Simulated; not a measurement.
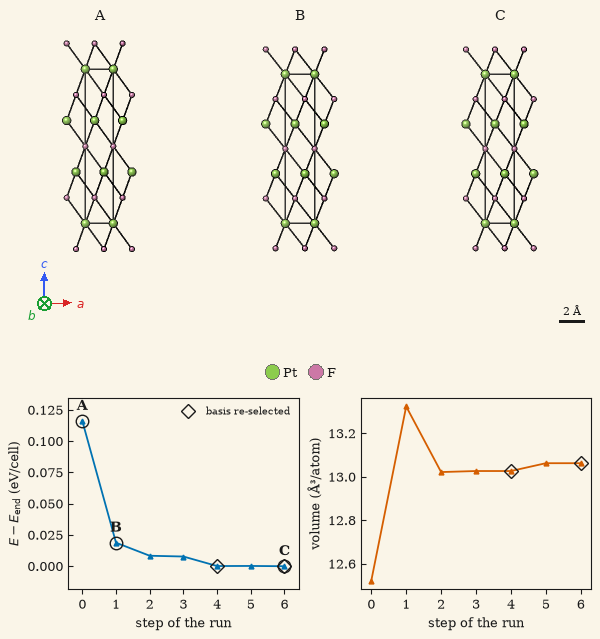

Frames of a relaxation of solid PtF (built on the CuPt (L1_1)_166 type) (coarse preliminary run), marked on the history of the run. The picture is a ball-and-stick view of the conventional cell (3 times the calculation's cell), seen along the b axis. Lengths and directions refer to the drawn axes.

Case: CuPt (L1_1) type (R-3m, No. 166).

Method: DFT PBE, scalar-relativistic, plane waves, PAW.

Input file:
```yaml
crystal:
  lattice:
    - [1.3141962657, 0.7587515678, 4.185958476]
    - [-1.3141962657, 0.7587515678, 4.185958476]
    - [0.0, -1.5175031355, 4.185958476]
  atoms:
    - { symbol: Pt, position: [0.0, 0.0, 0.0] }
    - { symbol: F, position: [0.5, 0.5, 0.5] }
basis:
  ecutwfc: 420
kpoints:
  mp_grid: { grid: [6, 6, 6] }
hamiltonian:
  xc: pbe
scf:
  occupations: { method: gaussian, width: 0.1 }
  lower_state_search: "off"
output:
  forces: true
  stress: true
  eigenvalues: true
relax:
  adjacent_minimum: "off"
  f_tol: 0.04
  max_steps: 70
  cell: { stress_tol: 0.4 }
```

Run as
```bash
dft run input.yaml --threads 1 --pin off --max-ram 2560MiB --backend cpu --events-out ev --progress --plain --runs-dir out
```

Question: What happens along the run?

Answer: The atoms keep their places relative to the cell (all moves are under 0.005 Å). Cell: a = b 2.628 → 2.731 Å (+3.9 %), c 12.558 → 12.136 Å (−3.4 %). Volume +4.3 %. Among the contacts that change: Pt1–Pt1 2.628 → 2.731 Å, Pt1–F2 2.585 → 2.565 Å. The space group stays R-3m (No. 166). The energy falls by 0.116 eV per cell of the calculation in 4 accepted moves (6 points after the start). All forces vanish by symmetry, so only the cell relaxes. Pressure: 10.02 GPa at the start and 0.02 GPa at the end. At 2 points the geometry stayed and the basis and grid were re-selected for the new cell (energy shift of 7.6 meV per cell of the calculation at most each time). Energy changes below include the shifts from bases selected anew. From step 0 to 1: volume +6.4 %, energy −97.4 meV per cell of the calculation. From step 1 to 6: volume −2.0 %, energy −18.8 meV per cell of the calculation.

```
step  E − E(0), meV/atom  pressure, GPa  volume, Å³/atom                      note
   0                0.00          10.02           12.522                          
   1              -48.69          -3.76           13.324                          
   2              -53.90           0.00           13.022                          
   3              -54.21           0.03           13.027                          
   4              -58.02           0.48           13.027  same geometry, new basis
   5              -57.99           0.01           13.063                          
   6              -58.10           0.02           13.063  same geometry, new basis
```

Cost: the PBE cell relaxation behind this (2 atoms in its input) took 7.7 s of wall time on one thread of Arm Neoverse V1, with a peak memory of 0.28 GiB. The host was shared, so the time is rough. The program was a development build.
